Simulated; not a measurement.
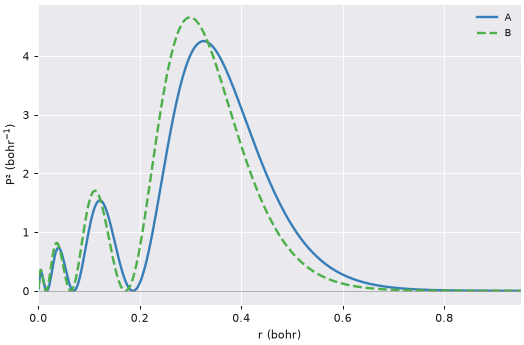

Two nuclei with the same 53 electrons, [Kr] 4d10 4f7 (high spin), were computed: Fr³⁴⁺; U³⁹⁺. All numbers are computed, not measured: scalar-relativistic Kohn-Sham, r2SCAN, spin-polarised, spherical densities, finite nucleus (the in-house radial solver).

The plot shows P² of the 4s down orbital in both runs (large components where relativistic).

Assign A and B.

Answer. A is Fr³⁴⁺ (⟨r⟩ = 0.339 bohr, eigenvalue −2230 eV); B is U³⁹⁺ (⟨r⟩ = 0.310 bohr, eigenvalue −2768 eV). The larger nuclear charge pulls the orbital in.

Time and hardware: of two timed runs behind this, the shorter took 0.24 s of wall time and the longer 0.25 s, on one thread (processor not recorded).
